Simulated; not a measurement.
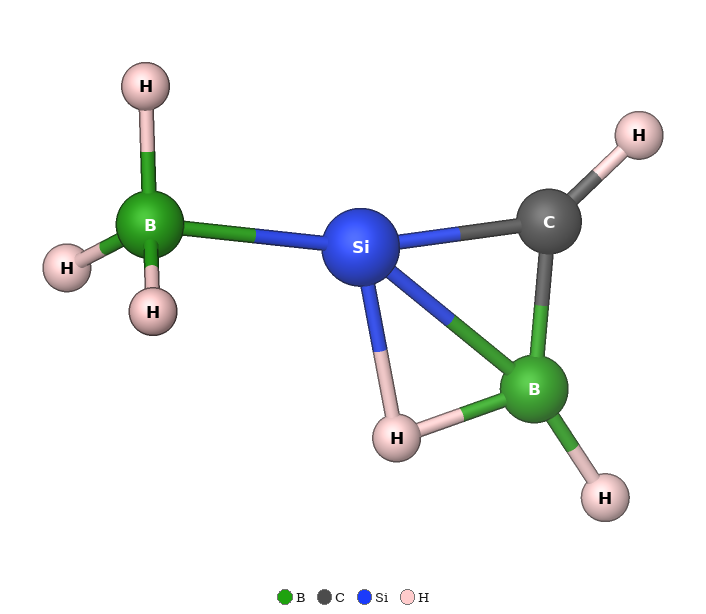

The computed structure is the end point of a PBE0-D4/def2-TZVP optimisation. No frequency run is at hand to confirm it as a minimum. Method: RKS PBE0-D4/def2-TZVPP.

Computed properties:

The species is CH6B2Si.
- HOMO energy (Kohn–Sham orbital): −8.26 eV
- LUMO energy (Kohn–Sham orbital): −1.65 eV
- HOMO–LUMO gap: 6.61 eV
- dispersion correction: −14.8 kJ/mol

Cost: the PBE0-D4/def2-TZVPP run behind this (10 atoms in its input) needed 1.4 s on 2 threads of AMD EPYC 9R45. The host was shared, so the time is rough. The program was a development build.
